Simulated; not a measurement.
# Offsets and T(E) for GaAs/AlAs, part 3 of 4

Is the second crystal in GaAs/AlAs a barrier for electrons, for holes, or both? The lead is GaAs zinc blende(001) and the layer set into it AlAs zinc blende(001), on a common net of side 4.066 Å (+0.0 % and +0.4 % against typed lattice constants near PBE's). Layer spacings come from each crystal relaxed along the normal on that net, and the joins take bond lengths estimated from both crystals. The first steps treat the bulk crystals alone. A measured valence offset exists (0.57 eV, GaAs higher) and is compared at the end.

PBE DFT, plane waves, PAW files (the session's first sound run).

So far, slowest decay in the lead, at its filling level (Å⁻¹): step 6 (transmission through the layer, stack GaAs 12 / AlAs 2 …) 0.0041.

## 8. T(E) of the stack, stack GaAs 12 / AlAs 8, barrier thickness 11.42 Å

Level of this step: PBE DFT, plane waves, PAW files; ballistic transmission by layer matching, the first crystal as both leads.

System of this step: GaAs (12) / AlAs (8). The cell holds 20 atoms: 6 Ga, 10 As and 4 Al. Its edges and angles: a = 4.066 Å, b = 4.066 Å, c = 28.604 Å, α = 90.0°, β = 90.0°, γ = 90.0°. Regions: 0: GaAs, 12 atoms (6 Ga and 6 As); 1: AlAs, 8 atoms (4 Al and 4 As). The structure's axis is c.

A thicker layer on the same net, with the same lead.

input.yaml reads:

```yaml
crystal:
  lattice:
    - [4.066, 0.0, 0.0]
    - [0.0, 4.066, 0.0]
    - [0.0, 0.0, 28.6040329634]
  atoms:
    - { symbol: Ga, position: [0.0, 0.0, 0.0] }
    - { symbol: As, position: [0.5, 0.0, 0.0500975646] }
    - { symbol: Ga, position: [0.5, 0.5, 0.1001951292] }
    - { symbol: As, position: [0.0, 0.5, 0.1502926938] }
    - { symbol: Ga, position: [0.0, 0.0, 0.2003902585] }
    - { symbol: As, position: [0.5, 0.0, 0.2504878231] }
    - { symbol: Ga, position: [0.5, 0.5, 0.3005853877] }
    - { symbol: As, position: [0.0, 0.5, 0.3506829523] }
    - { symbol: Ga, position: [0.0, 0.0, 0.4007805169] }
    - { symbol: As, position: [0.5, 0.0, 0.4508780815] }
    - { symbol: Ga, position: [0.5, 0.5, 0.5009756462] }
    - { symbol: As, position: [0.0, 0.5, 0.5510732108] }
    - { symbol: Al, position: [0.0, 0.0, 0.6007444623] }
    - { symbol: As, position: [0.5, 0.0, 0.6505982451] }
    - { symbol: Al, position: [0.5, 0.5, 0.7004520278] }
    - { symbol: As, position: [0.0, 0.5, 0.7503058106] }
    - { symbol: Al, position: [0.0, 0.0, 0.8001595934] }
    - { symbol: As, position: [0.5, 0.0, 0.8500133762] }
    - { symbol: Al, position: [0.5, 0.5, 0.899867159] }
    - { symbol: As, position: [0.0, 0.5, 0.9497209418] }
kpoints:
  mp_grid: { grid: [6, 6, 1] }
scf:
  occupations: { method: fermi_dirac, width: 0.02585 }
  max_iter: 120
hamiltonian:
  xc: pbe
output:
  eigenvalues: true
  transmission:
    leads: [[5, 7]]
    kpoints: [[0.0, 0.0]]
    e_range: [-1.58, 2.12]
    de: 0.05
  write_potential: true
  write_density: true
  volumetric_format: npy
```

Launch:

```console
> dft run input.yaml --threads 4 --pin off --max-ram 16384MiB --backend cpu --events-out ev --progress --plain --runs-dir out
```

Numbers of over 12 decimals in the logs are rounded to 6 here.

The program printed:

```text
[...]
Crystal: 20 atoms, lattice volume = 472.892 Å³
Basis set: ecut = 420 eV, 9263 PW (Γ)
Bands: 144, of which v1, the nominal top of the filled ones, is band 120 counted from 1 (119 counted from 0)
Symmetry: 4 space group operations
[...]
k-points: 16 of 36
[...]
k-point 2: bands = [... 116 lower, 6.0927, 6.2571, 6.3808, 6.5380, 8.3505, 8.4324, 8.8774, 8.9181, ... 20 higher]
  k-point 15: bands = [... 116 lower, 4.5817, 4.5847, 4.5856, 4.5858, 8.3748, 8.4048, 8.8225, 8.8235, ... 20 higher]
--- Transmission ---
  basis      : 145 plane waves across, 36 finite elements along
  points     : 1, as listed
[...]
channels       : 1.000000e0 a spin
[...]
junction   : crystal 0 to crystal 0, 7.20 to 32.94 Å
    transmission   : 2.043829e-1 a spin
[...]
[key lines of the parts left out:]
SCF converged after 9 iterations
Free energy (F): -73417.544467 eV
Fermi energy:    7.315330 eV
```

Run time: 56 s. Hardware: 4 threads of Arm Neoverse V1, shared host; peak memory 1.9 GiB.

One spin. Transmission, mean over the listed wavevectors against energy, zero at the Fermi level:

```csv
energy (eV),"transmission, mean over the listed wavevectors"
-1.380,2.67
-1.180,2.63
-0.980,2.30
-0.780,1.48
-0.580,0.808
-0.380,0.504
-0.180,0
0.020,0.204
0.220,0.292
0.420,0.322
0.620,0.354
0.820,0.411
0.920,0.799
1.020,0.354
1.220,0.927
1.420,1.10
1.620,1.75
1.820,2.21
1.920,2.27
2.020,2.18
```

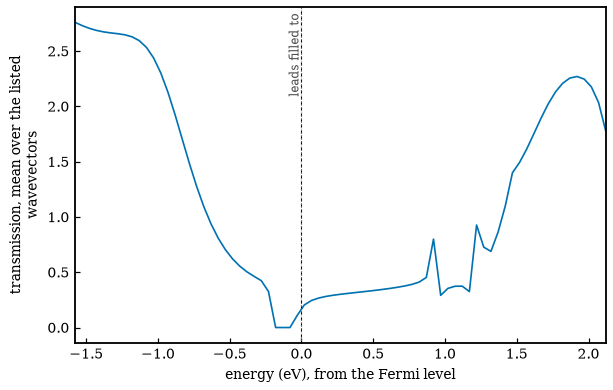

Transmission, mean over the listed wavevectors against energy.

At the listed wavevectors the lead's channels close after -0.23 eV and open again at -0.03 eV (grid energies). At +0.17 eV, 0.2 eV over the upper of these grid energies, the mean transmission is 0.28, and at -0.43 eV it is 0.56. In the worse lead the potential repeats within 2 meV, which the program lets pass.

## 9. T(E) of the stack, stack GaAs 12 / AlAs 12, barrier thickness 17.12 Å

System of this step: GaAs (12) / AlAs (12). The cell holds 24 atoms: 6 Ga, 12 As and 6 Al. Its edges and angles: a = 4.066 Å, b = 4.066 Å, c = 34.308 Å, α = 90.0°, β = 90.0°, γ = 90.0°. Regions: 0: GaAs, 12 atoms (6 Ga and 6 As); 1: AlAs, 12 atoms (6 Al and 6 As). The structure's axis is c.

A thicker layer on the same net, with the same lead.

input.yaml reads:

```yaml
crystal:
  lattice:
    - [4.066, 0.0, 0.0]
    - [0.0, 4.066, 0.0]
    - [0.0, 0.0, 34.3081099486]
  atoms:
    - { symbol: Ga, position: [0.0, 0.0, 0.0] }
    - { symbol: As, position: [0.5, 0.0, 0.041768328] }
    - { symbol: Ga, position: [0.5, 0.5, 0.083536656] }
    - { symbol: As, position: [0.0, 0.5, 0.125304984] }
    - { symbol: Ga, position: [0.0, 0.0, 0.167073312] }
    - { symbol: As, position: [0.5, 0.0, 0.20884164] }
    - { symbol: Ga, position: [0.5, 0.5, 0.250609968] }
    - { symbol: As, position: [0.0, 0.5, 0.2923782961] }
    - { symbol: Ga, position: [0.0, 0.0, 0.3341466241] }
    - { symbol: As, position: [0.5, 0.0, 0.3759149521] }
    - { symbol: Ga, position: [0.5, 0.5, 0.4176832801] }
    - { symbol: As, position: [0.0, 0.5, 0.4594516081] }
    - { symbol: Al, position: [0.0, 0.0, 0.5008645019] }
    - { symbol: As, position: [0.5, 0.0, 0.5424295793] }
    - { symbol: Al, position: [0.5, 0.5, 0.5839946568] }
    - { symbol: As, position: [0.0, 0.5, 0.6255597342] }
    - { symbol: Al, position: [0.0, 0.0, 0.6671248116] }
    - { symbol: As, position: [0.5, 0.0, 0.708689889] }
    - { symbol: Al, position: [0.5, 0.5, 0.7502549665] }
    - { symbol: As, position: [0.0, 0.5, 0.7918200439] }
    - { symbol: Al, position: [0.0, 0.0, 0.8333851213] }
    - { symbol: As, position: [0.5, 0.0, 0.8749501987] }
    - { symbol: Al, position: [0.5, 0.5, 0.9165152762] }
    - { symbol: As, position: [0.0, 0.5, 0.9580803536] }
kpoints:
  mp_grid: { grid: [6, 6, 1] }
scf:
  occupations: { method: fermi_dirac, width: 0.02585 }
  max_iter: 120
hamiltonian:
  xc: pbe
output:
  eigenvalues: true
  dos: { projected: true, e_range: [-5, 7], de: 0.05 }
  transmission:
    leads: [[5, 7]]
    kpoints: [[0.0, 0.0]]
    e_range: [-1.58, 2.12]
    de: 0.05
  write_potential: true
  write_density: true
  volumetric_format: npy
checkpoint:
  write: b12.run
  compress: false
  write_wavefunctions: false
```

The program printed:

```text
[...]
Crystal: 24 atoms, lattice volume = 567.194 Å³
Basis set: ecut = 420 eV, 11107 PW (Γ)
Bands: 166, of which v1, the nominal top of the filled ones, is band 138 counted from 1 (137 counted from 0)
Symmetry: 4 space group operations
[...]
k-points: 16 of 36
[...]
k-point 2: bands = [... 134 lower, 6.0364, 6.1483, 6.2757, 6.4237, 8.2457, 8.2721, 8.7515, 8.8562, ... 24 higher]
  k-point 15: bands = [... 134 lower, 4.4662, 4.4689, 4.4697, 4.4698, 8.1933, 8.2151, 8.7195, 8.7205, ... 24 higher]
--- Transmission ---
  basis      : 145 plane waves across, 43 finite elements along
  points     : 1, as listed
[...]
channels       : 1.000000e0 a spin
[...]
junction   : crystal 0 to crystal 0, 7.20 to 38.64 Å
    transmission   : 7.188853e-2 a spin
[...]
[key lines of the parts left out:]
SCF converged after 9 iterations
Free energy (F): -84206.768931 eV
Fermi energy:    7.230359 eV
```

Run time: 78 s. Hardware: 4 threads; peak memory 2.5 GiB; 5 min of CPU time.

At the listed wavevectors the lead's channels close after -0.28 eV and open again at -0.08 eV (grid energies). At +0.12 eV, 0.2 eV over the upper of these grid energies, the mean transmission is 0.089, and at -0.48 eV it is 0.22. In the worse lead the potential repeats within 2.1 meV, which the program lets pass.

## 10. The series together

Times are for 4 threads of Arm Neoverse V1, shared host. Results by setting:

```csv
no.,barrier thickness (Å),potential step in the lower lead (meV),time,memory (GiB)
1,2.86,0.9,37 s,1.3
2,8.57,1.8,59 s,1.8
3,11.42,2,56 s,1.9
4,17.12,2.1,78 s,2.5
```

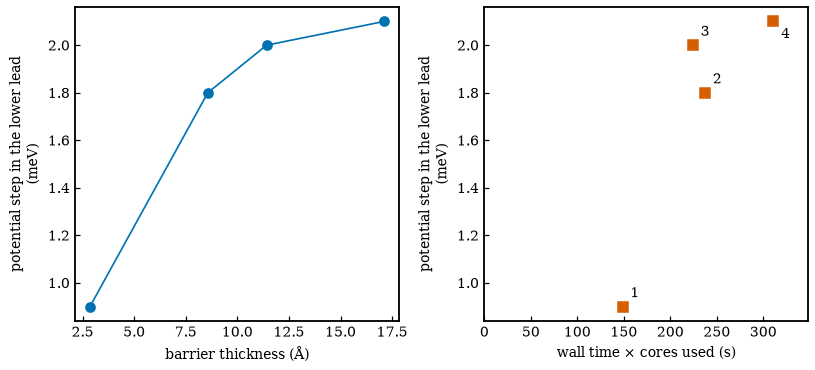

The series as plots; the last panel sets the first result against cost, with the runs numbered as in the table.

The runs together. Transmission, mean over the listed wavevectors against energy, zero at the Fermi level:

```csv
energy (eV),2.86,8.57,11.42,17.12
-1.4800,2.83,2.74,2.71,3.00
-1.2300,2.82,2.62,2.65,2.62
-0.9800,2.80,2.28,2.30,2.47
-0.7300,2.76,1.70,1.27,0.686
-0.4800,2.66,1.09,0.621,0.221
-0.2300,2.20,0.591,0.326,0
0.0200,0,0.319,0.204,0.0719
0.2700,0.911,0.476,0.300,0.101
0.5200,0.922,0.506,0.337,0.125
0.7700,0.926,0.515,0.390,0.179
0.8200,0.926,0.508,0.411,0.240
0.9200,0.926,0.433,0.799,0.143
1.0200,0.921,0.921,0.354,0.0438
1.2700,0.925,0.976,0.727,1.32
1.3200,0.979,1.74,0.689,1.08
1.5200,1.83,1.81,1.49,1.49
1.7700,2.36,2.17,2.13,2.87
1.8700,2.38,2.21,2.26,2.75
1.9200,2.39,2.19,2.27,2.57
2.0200,2.36,2.06,2.18,2.11
```

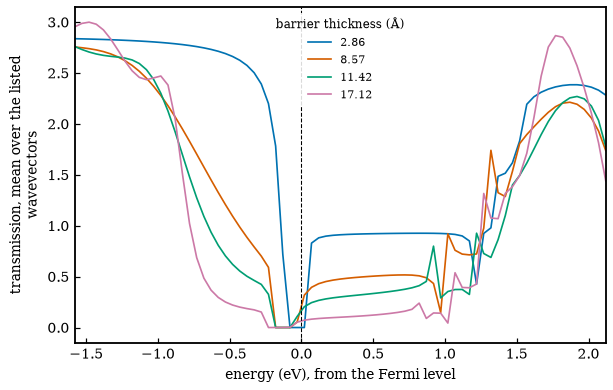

Transmission, mean over the listed wavevectors, plotted against energy.

## 11. Aligning the bands

This step: Band offsets by the line-up of averaged potentials, PBE DFT, plane waves, PAW files.

The middles of both crystals in the thickest stack are taken as bulk-like. The averaged potential there ties each bulk run's band edges to one scale.

align.yaml reads:

```yaml
offset:
  left: { bulk: { run: GaAs.run }, window: [5.011, 10.739], period: 2.866 }
  right: { bulk: { run: AlAs.run }, window: [22.181, 27.885], period: 2.852 }
  interface: { run: b12.run, axis: 3 }
```

Launch:

```console
> dft align-bands align.yaml -- --threads 4 --pin off
```

The program printed:

```text
valence offset -0.452 eV, conduction offset +0.853 eV (right less left)
  left: levels by pbe on the potential of pbe; from 5.01 to 10.74 Å its average varies by 0.0019 eV and climbs by -0.0013; the bulk's density to 0.00 %
  right: levels by pbe on the potential of pbe; from 22.18 to 27.89 Å its average varies by 0.0016 eV and climbs by +0.0011; the bulk's density to 0.00 %
  line-up +0.0936 eV
```

The job ended after 0.1 s (4 threads).

This step gave:

```
valence-band offset                            : -0.4517 eV
conduction-band offset                         : 0.8534 eV
line-up of the mean potentials                 : 0.09359 eV
climb of the potential across the left window  : -0.001261 eV
climb of the potential across the right window : 0.001138 eV
```

The valence offset is -0.45 eV. Inside the windows the averaged potential varies by 0.0019 eV at most, within the program's limit of 0.03 eV. By hand: the valence edge lies +1.602 eV from the mean potential in the first crystal and +1.057 eV in the second, and the means differ by +0.094 eV across the join, so the offset is (+1.057) − (+1.602) + (+0.094) = -0.452 eV.

## 12. The alignment as a diagram

This step: Band alignment, PBE DFT, plane waves, PAW files.

No new run: the edges on one scale.

Band alignment, in eV, zero at the valence edge of the left side:

```csv
,conduction bottom,valence top
GaAs (PBE),0.15,0.00
AlAs (PBE),1.01,-0.45
```

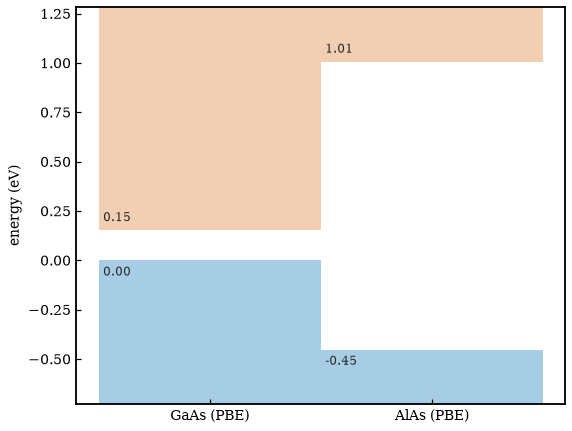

Band alignment. Shaded: valence and conduction bands.

## 13. Relaxing the interfaces

This step: PBE DFT, plane waves, PAW files.

The stack is relaxed at a fixed cell, since the spacings at the joins were only estimated. The total length stays as laid. The atoms in the middle of the lead are held.

input.yaml: that of step 9 with these lines changed.

```diff
@@ -33,3 +33,3 @@
 scf:
-  occupations: { method: fermi_dirac, width: 0.02585 }
+  occupations: { method: fixed }
   max_iter: 120
@@ -38,15 +38,7 @@
 output:
-  eigenvalues: true
-  dos: { projected: true, e_range: [-5, 7], de: 0.05 }
-  transmission:
-    leads: [[5, 7]]
-    kpoints: [[0.0, 0.0]]
-    e_range: [-1.58, 2.12]
-    de: 0.05
-  write_potential: true
-  write_density: true
-  volumetric_format: npy
-checkpoint:
-  write: b12.run
-  compress: false
-  write_wavefunctions: false
+  eigenvalues: false
+  forces: true
+relax:
+  f_tol: 0.03
+  max_steps: 40
+  constraints: [{ sites: [2, 3, 4, 5, 6, 7, 8, 9] }]
```

Launch:

```console
> dft run input.yaml --threads 4 --pin off --max-ram 16384MiB --backend cpu --events-out ev --progress --plain --runs-dir out
```

The program printed:

```text
settings of this run that can trade accuracy for cost: output.eigenvalues: false. Do not mix this run's numbers with those of runs without the same settings; the input reference describes each key
[...]
Crystal: 24 atoms, lattice volume = 567.194 Å³
Basis set: ecut = 420 eV, 11107 PW (Γ), exchange–correlation on 60×60×480 points (8 copies of the dense FFT grid, shifted against one another)
Bands: 166, of which v1, the nominal top of the filled ones, is band 138 counted from 1 (137 counted from 0)
Symmetry: 4 space group operations
[...]
k-points: 16 of 36
[...]
SCF iter   1: F=—  HF=-84206.784867 eV  |F-HF|=—  |Δ(HF+E_count)|=         —  Δρ=1.74e-3  dr2=5.06e-2  ethr=1.77e-3  ⟨swp⟩=4.7  Hψ=7937  notcnv=0  defer=381
[...]
SCF iter   6: F=-84206.768952 eV  HF=-84206.768939 eV  |F-HF|=1.27e-5  |Δ(HF+E_count)|=   2.46e-5  Δρ=3.30e-5  dr2=7.54e-6  ethr=8.15e-9  ⟨swp⟩=2.0  Hψ=8482  notcnv=0
SCF 1 converged in 6 iterations: F = -84206.768952 eV  dr2 = 7.54e-6
[...]
relax step   1: F+E_penalty+E_count = -84206.76895160 eV  Δ(F+E_penalty+E_count) = +0.000e0 eV  max|allowed force component| = 3.537e-2 eV/Å  Δτ_max = 0.0000 Å  (6 SCF iters, dr2 threshold 2.25e-5 eV, accepted)
[...]
SCF iter   6: F=-84206.769156 eV  HF=-84206.769157 eV  |F-HF|=4.96e-9  |Δ(HF+E_count)|=   1.05e-7  Δρ=1.61e-6  dr2=3.29e-8  ethr=3.62e-11  ⟨swp⟩=4.0  Hψ=8820  notcnv=0
SCF 2 converged in 6 iterations: F = -84206.769156 eV  dr2 = 3.29e-8
relax step   2: F+E_penalty+E_count = -84206.76915650 eV  Δ(F+E_penalty+E_count) = -2.049e-4 eV  max|allowed force component| = 5.619e-3 eV/Å  Δτ_max = 0.0063 Å  (6 SCF iters, accepted)
SCF converged after 6 iterations
Free energy (F): -84206.769156 eV
[...]
Internal energy: -84206.769156 eV  (E = F + TS)
E sigma→0 (E₀):  -84206.769156 eV
Fermi energy:    6.845641 eV
[...]
--- Forces (eV/Å), atoms counted from 1 ---
  atom   1  Ga     0.00000000     0.00000000     0.00473140
  atom   2  As    -0.00000000     0.00000000    -0.00021509
  atom   3  Ga    -0.00000000     0.00000000    -0.00421825
  atom   4  As    -0.00000000     0.00000000    -0.00206725
  atom   5  Ga     0.00000000     0.00000000     0.00041762
  atom   6  As     0.00000000     0.00000000     0.00000048
  atom   7  Ga    -0.00000000     0.00000000    -0.00040757
  atom   8  As     0.00000000     0.00000000     0.00193173
  atom   9  Ga     0.00000000     0.00000000     0.00201744
  atom  10  As    -0.00000000     0.00000000    -0.00142303
  atom  11  Ga     0.00000000     0.00000000     0.00514095
  atom  12  As    -0.00000000     0.00000000    -0.00281003
  atom  13  Al    -0.00000000     0.00000000    -0.00532484
  atom  14  As     0.00000000     0.00000000     0.00104803
  atom  15  Al     0.00000000     0.00000000     0.00081370
  atom  16  As     0.00000000     0.00000000     0.00060748
  atom  17  Al     0.00000000     0.00000000     0.00052857
  atom  18  As     0.00000000     0.00000000     0.00064753
  atom  19  Al     0.00000000     0.00000000     0.00081974
  atom  20  As     0.00000000     0.00000000     0.00062481
  atom  21  Al     0.00000000     0.00000000     0.00107871
  atom  22  As    -0.00000000     0.00000000    -0.00160744
  atom  23  Al    -0.00000000     0.00000000    -0.00561903
  atom  24  As     0.00000000     0.00000000     0.00327339
  max |Σ_I F_I| component: 1.09e-5 eV/Å
--- Relaxed structure (2 steps of the walk, 2 accepted, 0 SCFs on fresh bases) ---
  F+E_penalty+E_count = -84206.76915650 eV   max|allowed force component| = 5.619e-3 eV/Å
  atoms:
    - { symbol: Ga, position: [0, 0.0, -1.817190895909921e-5] }
    - { symbol: As, position: [0.5, 0.0, 0.041760] }
    - { symbol: Ga, position: [0.5, 0.5, 0.083537] }
    - { symbol: As, position: [0.0, 0.5, 0.125305] }
    - { symbol: Ga, position: [0.0, 0.0, 0.167073] }
    - { symbol: As, position: [0.5, 0.0, 0.208842] }
    - { symbol: Ga, position: [0.5, 0.5, 0.250610] }
    - { symbol: As, position: [0.0, 0.5, 0.292378] }
    - { symbol: Ga, position: [0.0, 0.0, 0.334147] }
    - { symbol: As, position: [0.5, 0.0, 0.375915] }
    - { symbol: Ga, position: [0.5, 0.5, 0.417673] }
    - { symbol: As, position: [2.565908168336118e-19, 0.5, 0.459634] }
    - { symbol: Al, position: [2.4302607840881946e-19, 0.0, 0.501037] }
    - { symbol: As, position: [0.5, 0.0, 0.542589] }
    - { symbol: Al, position: [0.5, 0.5, 0.584143] }
    - { symbol: As, position: [2.047088416737635e-19, 0.5, 0.625705] }
    - { symbol: Al, position: [1.917463934263344e-19, 0.0, 0.667261] }
    - { symbol: As, position: [0.5, 0.0, 0.708822] }
    - { symbol: Al, position: [0.5, 0.5, 0.750385] }
    - { symbol: As, position: [1.8096307874600887e-19, 0.5, 0.791949] }
    - { symbol: Al, position: [1.9539185022222761e-19, 0.0, 0.833524] }
    - { symbol: As, position: [0.5, 0.0, 0.875099] }
    - { symbol: Al, position: [0.5, 0.5, 0.916670] }
    - { symbol: As, position: [0, 0.5, 0.958046] }
[...]
```

Run time: 69 s. Hardware: 4 threads; peak memory 2.4 GiB.

The steps of the relaxation:

```csv
step,energy less that of the first step (eV),largest force component (eV/Å)
1,0.0000,0.0354
2,-0.0002,0.0056
```

Forces are held to the 4 operations that the run works with; a distortion that breaks them can't arise in this run.

Numbers from this step:

```yaml
free_energy: -84206.7692 eV
fermi_energy: 6.846 eV
```

The largest force component on a free atom ends at 0.0056 eV/Å.

(Part 3 of 4 ends here.)

[Logs are printed without paths, hosts, clocks, repeated set-up lines and the standing remarks that a program may print on its own settings, such as how far it seeks lower states.]

[Hosts, paths, dates, database ids (printed as entryN), source tags and the programs' standing remarks are cut or masked in the printed files.]
